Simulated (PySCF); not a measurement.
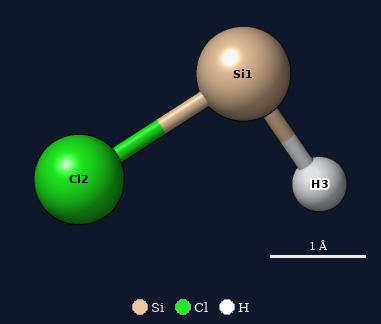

The structure (ball-and-stick view, seen at a tilt; atoms are numbered from 1 in the order of the input).

**What a change does: single-point calculation on SiHCl**

System: SiHCl.
Method of run A: RKS PBE-D4/def2-TZVPP, density fitting (PySCF 2.14.0).

The geometry comes from this level: PBE0-D4/def2-TZVP. Text and figures count atoms from 1; the logs count them from 0 in places.

### The input, run A
```python
import json, numpy as np
from pyscf import gto, scf, dft, mp, cc
EV, BOHR = 27.211386245988, 0.529177210903
mol = gto.M(atom="""
Si -0.751955 0.913909 0.390033
Cl 0.847967 1.642615 -0.715899
H -1.529152 0.414630 -0.829198
""", basis="def2-tzvpp", charge=0, spin=0, max_memory=7225, verbose=0)
def mean_field(mol, dm=None):
    mf = dft.RKS(mol, xc="pbe").density_fit()
    mf.conv_tol = 1e-9; mf.grids.level = 4
    mf.kernel(dm0=dm)
    if not mf.converged: mf = mf.newton().run(mf.mo_coeff, mf.mo_occ)
    assert mf.converged
    return mf
def d4(mol):
    from pyscf.dispersion.dftd4 import DFTD4Dispersion
    real = gto.M(atom=[(mol.atom_pure_symbol(i), mol.atom_coord(i)) for i in range(3)], unit='B', charge=mol.charge, spin=None, basis='def2-svp', verbose=0)
    r = DFTD4Dispersion(real, xc="pbe", atm=True).get_dispersion(grad=True); return r["energy"], r["gradient"]
def energy_and_gradient(mol, dm=None):
    mf = mean_field(mol, dm); e, g = d4(mol)
    return mf, (mf.e_tot + e) * EV, (mf.nuc_grad_method().kernel()[:3] + g) * EV / BOHR
out = {}
mf = mean_field(mol); e = d4(mol)[0]
out.update(energy=(mf.e_tot + e) * EV, converged=True, dispersion=e * EV)
out['s2'] = mf.spin_square()[0]; out['nelec'] = mol.nelec
print(f"Total energy {out['energy']:.6f} eV, <S^2> {out['s2']:.4f}")
json.dump(out, open("out.json", "w"), default=float)
```

Command:
```bash
OMP_NUM_THREADS=4 python run.py
```

Hardware: 4 threads of Intel Xeon @ 2.50GHz, 11 GiB of memory available, shared host.

### Output (run A)
```
Total energy -20407.650352 eV, <S^2> 0.0000
```

For run B the input was changed thus:
```diff
-    mf = dft.RKS(mol, xc="pbe").density_fit()
+    mf = dft.RKS(mol, xc="blyp").density_fit()
-    r = DFTD4Dispersion(real, xc="pbe", atm=True).get_dispersion(grad=True); return r["energy"], r["gradient"]
+    r = DFTD4Dispersion(real, xc="blyp", atm=True).get_dispersion(grad=True); return r["energy"], r["gradient"]
```

How does run B compare with run A?

The total energies belong to different models, so their difference says nothing on which is more stable or more accurate. The functional changes from PBE to BLYP.

### Output (run B)
```
Total energy -20416.940819 eV, <S^2> 0.0000
```

### The two runs side by side

| quantity | run A | run B |
| --- | --- | --- |
| outcome | converged | converged |
| total energy (hartree) | −749.967318 | −750.308736 |
| basis functions | 98 | 98 |
| wall time (shared host) | 4.1 s | 3.9 s |
